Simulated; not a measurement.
# Twisted Ti3C2O2 MXene bilayer, 38.21° (98 atoms): cheaper and dearer calculations compared, part 2 of 3

Aim: see how far forces and energy of twisted Ti3C2O2 MXene bilayer, 38.21° (98 atoms) move when the settings change, and what each change costs. A setting counts as converged where the r.m.s. difference of forces stays under 1 % of the r.m.s. force.

Kohn-Sham DFT, PBE+D3(BJ), PAW (set soft_2), plane waves.

The cell: 42 Ti, 28 C and 28 O. Beside vacuum, support functions can miss their usual error bounds without a warning. The main run has no spin polarisation.

So far. Step 3 (Support functions low): Forces differ from the reference by 0.87 meV/Å r.m.s., 0.36 % of their size, within a tolerance of 1 %; the energy by -3.9 meV/atom. It took 2 min and 25 cycles; the reference's time can't be set against it, since the two runs asked for unlike analyses.

### 4. RPW86 exchange with PBE correlation+rVV10

The model changes to rPW86 exchange with PBE correlation+rVV10: the semilocal functional is swapped along with the treatment of dispersion, so the differences belong to both.

This step: Kohn-Sham DFT, rPW86 exchange with PBE correlation+rVV10, PAW (set soft_2), plane waves.

File input.yaml:

```yaml
crystal:
  lattice:
    - [8.0431, 0.0, 0.0]
    - [-4.02155, 6.96553, 0.0]
    - [0.0, 0.0, 30.6]
  atoms:
    [... the 98 atom lines of step 2 ...]
kpoints:
  mp_grid: { grid: [2, 2, 1] }
hamiltonian:
  xc: { exchange: rpw86, correlation: pbe }
  dispersion: rvv10
scf:
  occupations: { method: gaussian, width: 0.025 }
output:
  forces: true
  populations: true
  dos:
    method: { smearing: { sigma: 0.08 } }
    de: 0.1
    projected:
      site_lists:
        C: [C]
        O: [O]
        Ti: [Ti]
        layer_1: [0, 1, 2, 3, 4, 5, 6, 7, 8, 9, 10, 11, 12, 13, 14, 15, 16, 17, 18, 19, 20, 21, 22, 23, 24, 25, 26, 27, 28, 29, 30, 31, 32, 33, 34, 35, 36, 37, 38, 39, 40, 41, 42, 43, 44, 45, 46, 47, 48]
        layer_2: [49, 50, 51, 52, 53, 54, 55, 56, 57, 58, 59, 60, 61, 62, 63, 64, 65, 66, 67, 68, 69, 70, 71, 72, 73, 74, 75, 76, 77, 78, 79, 80, 81, 82, 83, 84, 85, 86, 87, 88, 89, 90, 91, 92, 93, 94, 95, 96, 97]
  eigenvalues: true
```

Command:

```
dft run input.yaml --threads 8 --pin off --max-ram 15872MiB --backend cpu --events-out ev --progress --plain --runs-dir out
```

The log of the run:

```text
[...]
Crystal: 98 atoms, lattice volume = 1714.348 Å³
Basis set: ecut = 420 eV, 33601 PW (Γ), exchange–correlation on 128×128×480 points (8 copies of the dense FFT grid, shifted against one another)
Bands: 490, of which v1, the nominal top of the filled ones, is band 392 counted from 1 (391 counted from 0)
Symmetry: 1 space group operations
[...]
k-points: 4
[... 4 lines on functional and potentials left out ...]
rVV10 density: all electrons in the spheres
[...]
SCF iter   1: F=—  HF=-129029.011090 eV  |F-HF|=—  |Δ(HF+E_count)|=         —  Δρ=1.48e-2  dr2=7.14e0  ethr=1.77e-3  ⟨swp⟩=6.0  Hψ=7834  notcnv=0  defer=246
[...]
SCF iter  14: F=—  HF=-129027.983426 eV  |F-HF|=—  |Δ(HF+E_count)|=   1.28e-7  Δρ=1.50e-6  dr2=1.61e-7  ethr=9.50e-11  ⟨swp⟩=2.0  Hψ=2252  notcnv=0  defer=348
SCF iter  15: F=-129027.983426 eV  HF=-129027.983426 eV  |F-HF|=7.90e-9  |Δ(HF+E_count)|=   4.35e-8  Δρ=7.72e-7  dr2=2.37e-8  ethr=1.28e-11  ⟨swp⟩=14.8  Hψ=10840  notcnv=0
SCF 1 converged in 15 iterations: F = -129027.983426 eV  dr2 = 2.37e-8
[...]
SCF converged after 15 iterations
Free energy (F): -129027.983426 eV
[...]
Internal energy: -129027.964469 eV  (E = F + TS)
E sigma→0 (E₀):  -129027.973948 eV
Entropy (-TS):   -0.018956 eV (-0.193 meV/atom)
Fermi energy:    5.059010 eV
[...]
Σ components = -129027.983426   (vs F -129027.983426, Δ=0.00e0)
--- Forces (eV/Å), atoms counted from 1 ---
  atom   1  Ti    -0.17828678    -0.00908369    -0.02271639
  atom   2  C      0.22388940    -0.20505093    -0.48681121
  atom   3  C     -0.08275737    -0.01355561     0.41773105
  atom   4  Ti    -0.15985014     0.20478560     0.50475432
[...]
atom  98  O      0.09894419     0.10888023    -0.44959431
  max |Σ_I F_I| component: 7.72e-5 eV/Å
--- Band table (eV) ---
[...]
--- Löwdin populations: 98 sites ---
  site symbol       q [e]
     0     Ti     11.1312
     1      C      4.8623
     2      C      4.8653
[...]
97      O      6.6075
  spilling = 0.003100 (of n_electrons = 784.000000)
```

Elapsed: 48 s, on 8 threads of AMD EPYC 9R45 (Zen 5), shared host; peak memory 12 GiB; 5.9 min of CPU time.

Keys that differ from the reference: hamiltonian.dispersion = "rvv10", hamiltonian.xc removed, hamiltonian.xc.correlation = "pbe" and hamiltonian.xc.exchange = "rpw86".

Forces differ from the reference by 103 meV/Å r.m.s., 43 % of their size.

### 5. Isolated slab (cell lengthened by the program)

Periodic images along the normal couple through the vacuum; this run cuts them off.

This step: Kohn-Sham DFT, PBE+D3(BJ), PAW (set soft_2), plane waves.

Changes to input.yaml since step 4:

```diff
@@ -7,2 +7,3 @@
     [... the 98 atom lines of step 2 ...]
+  periodic: [true, true, false]
 kpoints:
@@ -10,4 +11,4 @@
 hamiltonian:
-  xc: { exchange: rpw86, correlation: pbe }
-  dispersion: rvv10
+  xc: pbe
+  dispersion: d3bj
 scf:
@@ -18,3 +19,3 @@
   dos:
-    method: { smearing: { sigma: 0.08 } }
+    method: { smearing: { sigma: 0.1 } }
     de: 0.1
@@ -28 +29,4 @@
   eigenvalues: true
+  write_density: true
+  write_potential: true
+  volumetric_format: npy
```

The log of the run:

```text
Warning: crystal.periodic: the lattice vector that does not repeat stood 0.000° off the slab's normal, 30.600 Å along it as the deck builds it. The run solves the slab on a vector along the normal, 57.041 Å long, with every atom where it was (on the deck's vector they left 13.98 Å outside them, and the widest stretch free of ions among them is 2.78 Å). [...]
crystal.periodic: the lattice vector that does not repeat stood 0.000° off the slab's normal, 30.600 Å along it as the deck builds it. The run solves the slab on a vector along the normal, 57.041 Å long, with every atom where it was (on the deck's vector they left 13.98 Å outside them, [...]
[...]
Crystal: 98 atoms, lattice volume = 3195.679 Å³
Basis set: ecut = 420 eV, 62573 PW (Γ), exchange–correlation on 108×108×768 points (8 copies of the dense FFT grid, shifted against one another)
Bands: 490, of which v1, the nominal top of the filled ones, is band 392 counted from 1 (391 counted from 0)
Symmetry: 1 space group operations
[...]
k-points: 4
[...]
SCF iter   1: F=—  HF=-128026.966180 eV  |F-HF|=—  |Δ(HF+E_count)|=         —  Δρ=4.74e-3  dr2=3.24e0  ethr=1.77e-3  ⟨swp⟩=10.2  Hψ=9872  notcnv=0  defer=245
[...]
SCF iter  13: F=—  HF=-128026.737565 eV  |F-HF|=—  |Δ(HF+E_count)|=   8.61e-7  Δρ=1.44e-6  dr2=3.56e-7  ethr=1.23e-10  ⟨swp⟩=3.0  Hψ=3392  notcnv=0  defer=348
SCF iter  14: F=-128026.737566 eV  HF=-128026.737565 eV  |F-HF|=2.83e-7  |Δ(HF+E_count)|=   5.55e-7  Δρ=7.12e-7  dr2=5.02e-8  ethr=1.28e-11  ⟨swp⟩=27.0  Hψ=22068  notcnv=0
SCF 1 converged in 14 iterations: F = -128026.737566 eV  dr2 = 5.02e-8
[...]
SCF converged after 14 iterations
Free energy (F): -128026.737566 eV
[...]
Internal energy: -128026.722510 eV  (E = F + TS)
E sigma→0 (E₀):  -128026.730038 eV
Entropy (-TS):   -0.015056 eV (-0.154 meV/atom)
Fermi energy:    -6.049352 eV
[...]
Σ components = -128026.737566   (vs F -128026.737566, Δ=0.00e0)
--- Forces (eV/Å), atoms counted from 1 ---
  atom   1  Ti    -0.17791240    -0.01062066    -0.01225679
  atom   2  C      0.22165076    -0.19861637    -0.49591985
  atom   3  C     -0.08723795    -0.01501579     0.43385871
  atom   4  Ti    -0.16036176     0.20077391     0.31848817
[...]
atom  98  O      0.09216411     0.10297182    -0.17330631
  max |Σ_I F_I| component: 4.73e-5 eV/Å
--- Band table (eV) ---
[...]
--- Löwdin populations: 98 sites ---
  site symbol       q [e]
     0     Ti     11.1424
     1      C      4.8466
     2      C      4.8496
[...]
97      O      6.6050
  spilling = 0.003375 (of n_electrons = 784.000000)
```

Run time: 90 s. Hardware: 8 threads; peak memory 13 GiB; 11 min of CPU time.

The program notes that it set the height of the cell itself.

Forces differ from the reference by 0.35 meV/Å r.m.s., 0.14 % of their size; the energy by +0.44 meV/atom. It took 2.0 times the reference's time (shared host, so rough).

Read from the output:

```yaml
free_energy: -128026.7376 eV
free_energy_per_atom: -1306.3953 eV/atom
scf_cycles: 14
r_m_s_force_component: 0.2412 eV/Å
longest_force: 0.9479 eV/Å
fermi_energy: -6.049 eV
levels_partly_filled_by_over_2_per_cent: 7
potential_4p5_a_over_the_upper_face: 6.065 eV
potential_4p5_a_under_the_lower_face: 6.033 eV
spilling_of_the_projection: 0.003375
```

Length of the force by element:

```
element  coordination  atoms  mean length of the force (eV/Å)  spread   least   most
      C           all     28                            0.591   0.179   0.109  0.948
      O           all     28                            0.221   0.130  0.0544  0.598
     Ti           all     42                            0.308   0.117   0.113  0.590
```

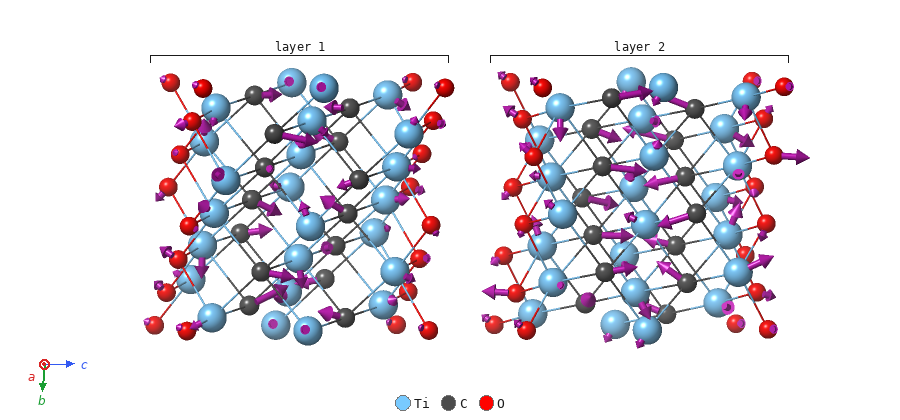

Forces as arrows; the longest in the cell is 0.948 eV/Å. Bonds to atoms that aren't drawn are left out. Some periodic images of atoms are drawn too.

Löwdin charges by element (they lack the spilled electrons, 0.027 e an atom on average):

```
element  coordination  atoms  mean charge (e)  spread   least    most
      C           all     28           -0.847  0.0023  -0.852  -0.844
      O           all     28           -0.605  0.0042  -0.612  -0.598
     Ti           all     42             1.03   0.124   0.854    1.13
```

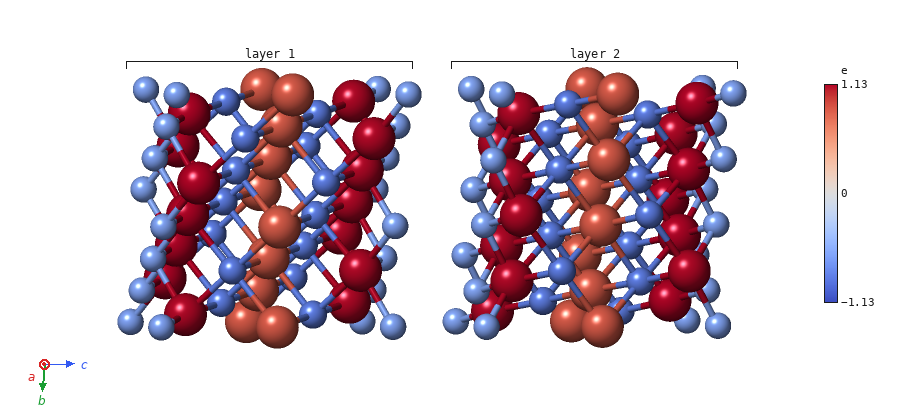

Atoms coloured by Löwdin charge. Bonds to atoms that aren't drawn are left out. Some periodic images of atoms are drawn too.

By region:

```
 region  atoms  mean length of the force (eV/Å)
layer 1     49                            0.323
layer 2     49                            0.405
```

Density of states as counts of states in windows of 1 eV (from the Fermi level), total and the larger projections:

```
from (eV)  to (eV)  total  layer 1  layer 2  Ti d   O p   C p   C s
      -10       -9   29.7     14.7     14.8   6.5   0.2   0.3  20.3
       -9       -7    0.0      0.0      0.0   0.0   0.0   0.0   0.0
       -7       -6    2.9      1.5      1.5   0.8   1.0   0.7   0.0
       -6       -5   50.4     25.0     25.2  12.4  27.7   5.9   0.5
       -5       -4  107.4     53.6     53.2  25.2  62.0  14.6   1.0
       -4       -3   50.6     25.0     25.1  14.0  18.3  15.4   0.5
       -3       -2   65.3     32.5     32.3  23.5  12.8  26.6   0.5
       -2       -1   44.5     21.9     22.2  14.5   7.6  20.9   0.3
       -1        0   14.6      7.2      7.2   5.1   2.8   6.2   0.0
        0        1   23.1     11.4     11.4  16.5   2.9   3.2   0.1
        1        2   52.5     26.2     25.8  44.8   3.6   2.9   0.3
```

Between -26 and -10 eV lie 82 more states.

The stored curve holds about 448 of the 784 electrons; the rest, give or take the few that broadening carries across the Fermi level, lie in deeper levels below its range.

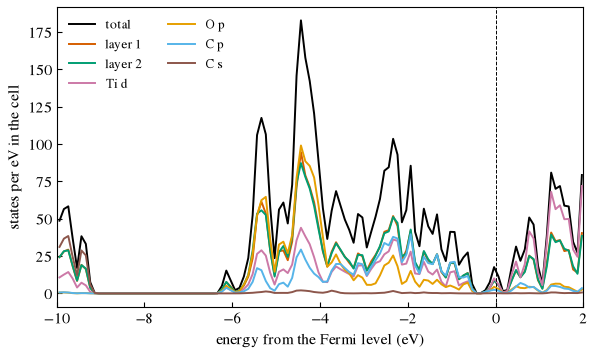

Total and projected density of states, with the broadening of the input.

The levels nearest the highest filled one (over half full), pooled over k-points and spins:

```
level less the highest filled one (eV)  occupation
                               -0.0188        1.88
                               -0.0116        1.75
                               -0.0087        1.67
                                -0.007        1.62
                               -0.0029        1.49
                                     0        1.38
                                0.0306       0.214
                                 0.424           0
                                 0.427           0
                                 0.428           0
                                 0.436           0
                                 0.444           0
```

Planar average of the electrostatic potential energy along the normal, with the Fermi level as zero, after a running mean with a triangular window 4 Å wide at its base:

```
height (Å)  potential energy (eV)
       0.0                   6.03
       2.2                   6.03
       4.6                   5.87
       6.8                  -3.93
       9.1                  -8.81
      11.4                  -8.61
      13.7                  -6.40
      15.9                  -0.22
      18.3                  -9.04
      20.5                  -8.61
      22.7                  -8.66
      25.1                   4.11
      27.3                   6.06
      29.6                   6.07
      31.8                   6.07
      34.2                   6.07
      36.4                   6.07
      38.6                   6.07
      41.0                   6.07
      43.2                   6.06
      45.5                   6.03
      47.8                   6.03
      50.1                   6.03
      52.3                   6.03
      54.7                   6.03
      56.9                   6.03
```

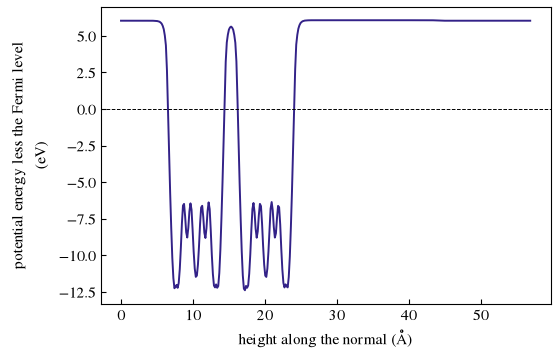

Planar average of the electrostatic potential energy; the dashed line is the Fermi level.

### 6. Functional revPBE+D3(BJ)

This functional strengthens the gradient correction of exchange, which tends to weaken binding against PBE. Besides, the parameters of the dispersion term change with the functional.

This step: Kohn-Sham DFT, revPBE+D3(BJ), PAW (set soft_2), plane waves.

Changes to input.yaml since step 5:

```diff
@@ -7,3 +7,2 @@
     [... the 98 atom lines of step 2 ...]
-  periodic: [true, true, false]
 kpoints:
@@ -11,3 +10,3 @@
 hamiltonian:
-  xc: pbe
+  xc: revpbe
   dispersion: d3bj
@@ -17,5 +16,5 @@
   forces: true
-  populations: true
+  populations: intrinsic
   dos:
-    method: { smearing: { sigma: 0.1 } }
+    method: { smearing: { sigma: 0.15 } }
     de: 0.1
@@ -29,4 +28 @@
   eigenvalues: true
-  write_density: true
-  write_potential: true
-  volumetric_format: npy
```

The log of the run:

```text
[...]
Crystal: 98 atoms, lattice volume = 1714.348 Å³
Basis set: ecut = 420 eV, 33601 PW (Γ), exchange–correlation on 108×108×432 points (8 copies of the dense FFT grid, shifted against one another)
Bands: 490, of which v1, the nominal top of the filled ones, is band 392 counted from 1 (391 counted from 0)
Symmetry: 1 space group operations
[...]
k-points: 4
[...]
SCF iter   1: F=—  HF=-128246.903040 eV  |F-HF|=—  |Δ(HF+E_count)|=         —  Δρ=6.94e-3  dr2=3.31e0  ethr=1.77e-3  ⟨swp⟩=6.0  Hψ=7860  notcnv=0  defer=232
[...]
SCF iter  12: F=—  HF=-128246.630985 eV  |F-HF|=—  |Δ(HF+E_count)|=   1.50e-6  Δρ=2.38e-6  dr2=2.07e-7  ethr=8.64e-11  ⟨swp⟩=3.0  Hψ=3050  notcnv=0  defer=350
SCF iter  13: F=-128246.630986 eV  HF=-128246.630986 eV  |F-HF|=2.22e-7  |Δ(HF+E_count)|=   2.13e-7  Δρ=1.41e-6  dr2=9.07e-8  ethr=1.28e-11  ⟨swp⟩=14.2  Hψ=9657  notcnv=0
SCF 1 converged in 13 iterations: F = -128246.630986 eV  dr2 = 9.07e-8
[...]
SCF converged after 13 iterations
Free energy (F): -128246.630986 eV
[...]
Internal energy: -128246.614420 eV  (E = F + TS)
E sigma→0 (E₀):  -128246.622703 eV
Entropy (-TS):   -0.016566 eV (-0.169 meV/atom)
Fermi energy:    5.228743 eV
[...]
Σ components = -128246.630986   (vs F -128246.630986, Δ=0.00e0)
--- Forces (eV/Å), atoms counted from 1 ---
  atom   1  Ti    -0.18020546    -0.01051420     0.00059120
  atom   2  C      0.22312375    -0.20162288    -0.52741086
  atom   3  C     -0.08707190    -0.01314821     0.46775700
  atom   4  Ti    -0.16055686     0.20398692     0.22487704
[...]
atom  98  O      0.09229052     0.10164747    -0.29286339
  max |Σ_I F_I| component: 4.12e-4 eV/Å
--- Band table (eV) ---
[...]
--- intrinsic populations: 98 sites ---
  site symbol       q [e]
     0     Ti     11.1576
     1      C      4.8867
     2      C      4.8904
[...]
97      O      6.6434
  spilling = -0.000000 (of n_electrons = 784.000000)
```

Wall time 37 s (8 threads); peak memory 13 GiB.

Forces differ from the reference by 60 meV/Å r.m.s., 25 % of their size.

### 7. Functional RPBE+D3(BJ)

This functional strengthens the gradient correction of exchange, which tends to weaken binding against PBE. Besides, the parameters of the dispersion term change with the functional.

This step: Kohn-Sham DFT, RPBE+D3(BJ), PAW (set soft_2), plane waves.

Changes to input.yaml since step 6:

```diff
@@ -10,3 +10,3 @@
 hamiltonian:
-  xc: revpbe
+  xc: rpbe
   dispersion: d3bj
@@ -18,3 +18,3 @@
   dos:
-    method: { smearing: { sigma: 0.15 } }
+    method: { smearing: { sigma: 0.08 } }
     de: 0.1
```

The log of the run:

```text
[...]
Crystal: 98 atoms, lattice volume = 1714.348 Å³
Basis set: ecut = 420 eV, 33601 PW (Γ), exchange–correlation on 108×108×432 points (8 copies of the dense FFT grid, shifted against one another)
Bands: 490, of which v1, the nominal top of the filled ones, is band 392 counted from 1 (391 counted from 0)
Symmetry: 1 space group operations
[...]
k-points: 4
[...]
SCF iter   1: F=—  HF=-128425.500233 eV  |F-HF|=—  |Δ(HF+E_count)|=         —  Δρ=7.20e-3  dr2=3.36e0  ethr=1.77e-3  ⟨swp⟩=6.0  Hψ=7860  notcnv=0  defer=232
[...]
SCF iter  13: F=—  HF=-128425.220371 eV  |F-HF|=—  |Δ(HF+E_count)|=   1.38e-7  Δρ=1.57e-6  dr2=1.04e-7  ethr=1.28e-11  ⟨swp⟩=14.2  Hψ=9775  notcnv=0
SCF iter  14: F=-128425.220371 eV  HF=-128425.220371 eV  |F-HF|=4.46e-8  |Δ(HF+E_count)|=   2.23e-7  Δρ=6.49e-7  dr2=2.43e-8  ethr=1.28e-11  ⟨swp⟩=3.2  Hψ=4395  notcnv=0
SCF 1 converged in 14 iterations: F = -128425.220371 eV  dr2 = 2.43e-8
[...]
SCF converged after 14 iterations
Free energy (F): -128425.220371 eV
[...]
Internal energy: -128425.202817 eV  (E = F + TS)
E sigma→0 (E₀):  -128425.211594 eV
Entropy (-TS):   -0.017554 eV (-0.179 meV/atom)
Fermi energy:    5.255184 eV
[...]
Σ components = -128425.220371   (vs F -128425.220371, Δ=0.00e0)
--- Forces (eV/Å), atoms counted from 1 ---
  atom   1  Ti    -0.19254950    -0.01547415    -0.00936774
  atom   2  C      0.22654403    -0.20313860    -0.52812583
  atom   3  C     -0.09101051    -0.00844897     0.46233571
  atom   4  Ti    -0.17635779     0.21312035    -1.01132895
[...]
atom  98  O      0.09331554     0.10218668    -0.22605537
  max |Σ_I F_I| component: 2.58e-4 eV/Å
--- Band table (eV) ---
[...]
--- intrinsic populations: 98 sites ---
  site symbol       q [e]
     0     Ti     11.1547
     1      C      4.8894
     2      C      4.8931
[...]
97      O      6.6455
  spilling = 0.000000 (of n_electrons = 784.000000)
```

Run time: 39 s. Hardware: 8 threads; peak memory 12 GiB.

Forces differ from the reference by 426 meV/Å r.m.s., 177 % of their size.

### 8. Cutoff 600 eV

The basis is enlarged, to see how much basis error the reference still holds. It goes from 420 to 600 eV.

This step: Kohn-Sham DFT, PBE+D3(BJ), PAW (set soft_2), plane waves.

Changes to input.yaml since step 7:

```diff
@@ -10,3 +10,3 @@
 hamiltonian:
-  xc: rpbe
+  xc: pbe
   dispersion: d3bj
@@ -16,5 +16,5 @@
   forces: true
-  populations: intrinsic
+  populations: true
   dos:
-    method: { smearing: { sigma: 0.08 } }
+    method: { smearing: { sigma: 0.15 } }
     de: 0.1
@@ -28 +28,3 @@
   eigenvalues: true
+basis:
+  ecutwfc: "600 eV"
```

The log of the run:

```text
[...]
Crystal: 98 atoms, lattice volume = 1714.348 Å³
Basis set: ecut = 600 eV, 57117 PW (Γ), exchange–correlation on 144×144×500 points (8 copies of the dense FFT grid, shifted against one another)
Bands: 490, of which v1, the nominal top of the filled ones, is band 392 counted from 1 (391 counted from 0)
Symmetry: 1 space group operations
[...]
k-points: 4
[...]
SCF iter   1: F=—  HF=-128027.398228 eV  |F-HF|=—  |Δ(HF+E_count)|=         —  Δρ=6.53e-3  dr2=3.32e0  ethr=1.77e-3  ⟨swp⟩=6.0  Hψ=7972  notcnv=0  defer=224
[...]
SCF iter  13: F=—  HF=-128027.098721 eV  |F-HF|=—  |Δ(HF+E_count)|=   1.82e-8  Δρ=1.40e-6  dr2=1.21e-7  ethr=3.88e-11  ⟨swp⟩=2.0  Hψ=2814  notcnv=0  defer=348
SCF iter  14: F=-128027.098721 eV  HF=-128027.098721 eV  |F-HF|=7.86e-9  |Δ(HF+E_count)|=   5.44e-8  Δρ=7.88e-7  dr2=3.31e-8  ethr=1.28e-11  ⟨swp⟩=13.8  Hψ=8403  notcnv=0
SCF 1 converged in 14 iterations: F = -128027.098721 eV  dr2 = 3.31e-8
[...]
SCF converged after 14 iterations
Free energy (F): -128027.098721 eV
[...]
Internal energy: -128027.083672 eV  (E = F + TS)
E sigma→0 (E₀):  -128027.091196 eV
Entropy (-TS):   -0.015049 eV (-0.154 meV/atom)
Fermi energy:    5.101232 eV
[...]
Σ components = -128027.098721   (vs F -128027.098721, Δ=0.00e0)
--- Forces (eV/Å), atoms counted from 1 ---
  atom   1  Ti    -0.17797489    -0.01060699    -0.01258495
  atom   2  C      0.22168863    -0.19865821    -0.49684549
  atom   3  C     -0.08720748    -0.01504243     0.43513845
  atom   4  Ti    -0.16034427     0.20080736     0.31607104
[...]
atom  98  O      0.09208719     0.10294915    -0.17366871
  max |Σ_I F_I| component: 3.72e-4 eV/Å
--- Band table (eV) ---
[...]
--- Löwdin populations: 98 sites ---
  site symbol       q [e]
     0     Ti     11.1426
     1      C      4.8463
     2      C      4.8493
[...]
97      O      6.6042
  spilling = 0.003388 (of n_electrons = 784.000000)
```

It took 63 s on 8 threads; peak memory 12 GiB; 7.7 min of CPU time.

Forces differ from the reference by 0.82 meV/Å r.m.s., 0.34 % of their size, within a tolerance of 1 %; the energy by -3.2 meV/atom. It took 63 s and 14 cycles; the reference's time can't be set against it, since the two runs asked for unlike analyses.

(Part 2 of 3 ends here.)

[Logs are printed without paths, hosts, clocks, repeated set-up lines and the standing remarks that a program may print on its own settings, such as how far it seeks lower states.]

[Hosts, paths, dates, database ids (printed as entryN), source tags and the programs' standing remarks are cut or masked in the printed files.]
